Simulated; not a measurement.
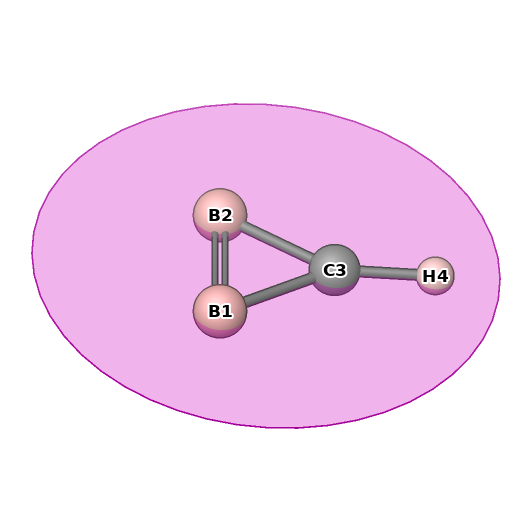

A disc through the centre of mass is drawn in. Depth is shown by fading: the farther an atom, the more it takes the colour of the background. Charge +1, singlet. Computed geometry: PBE0-D4/def2-TZVP optimisation. No frequency run is at hand to confirm it as a minimum.

Q: Is the plane of the disc a mirror plane of the structure?

A: Yes. The reflection leaves B1, B2, C3, H4 in place. The point group is C2v.

The PBE0-D4/def2-TZVP relaxation behind this (4 atoms in its input) took 4 s of wall time on 2 threads of Arm Neoverse V1. The host was shared, so the time is rough. The program was a development build.
